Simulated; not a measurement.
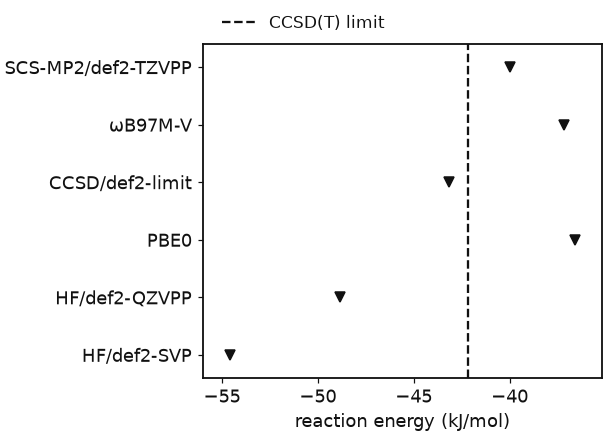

Electronic reaction energy of CH₈GeSi₂ ([SiH3][GeH]1[CH2][SiH2]1) + ZnHF ([F][ZnH]) → CH₅FGeSiZn ([F][Zn][GeH]1[CH2][SiH2]1) + SiH₄ ([SiH4]) (SMILES in brackets) at several levels (functionals in def2-TZVPP unless a basis is named), isolated molecules at PBE0-D4 triple-zeta geometries, minima by their frequencies, no zero-point or thermal terms. The line is frozen-core CCSD(T) at the basis limit (MP2 extrapolated from triple and quadruple zeta, plus CCSD(T) less MP2 in a smaller set). Choice of cores on heavy atoms: Zn/Cu 3s3p. No dispersion term is added to PBE0. The distance of SCS-MP2/def2-TZVPP and HF/def2-SVP to the limit includes basis error. The limit lies 6.3 kJ/mol from CCSD(T)/def2-TZVPP, so the line itself is uncertain by a part of that.

What range do the values span, the line included?

From −54.6 kJ/mol (HF/def2-SVP) to −36.6 kJ/mol (PBE0).

What do zero-point energy and temperature add?

Zero-point change 1.2 kJ/mol; at 298.15 K and 1 bar the CCSD(T) limit plus thermal terms gives an enthalpy of reaction of −39.6 and a free energy of −37.7 kJ/mol (harmonic PBE0-D4 modes, ideal gas).

Known limits of this run: no scalar relativity up to krypton; outer-core shells are correlated without core-valence functions, which makes the correlated values less sure; one conformer of each flexible molecule.
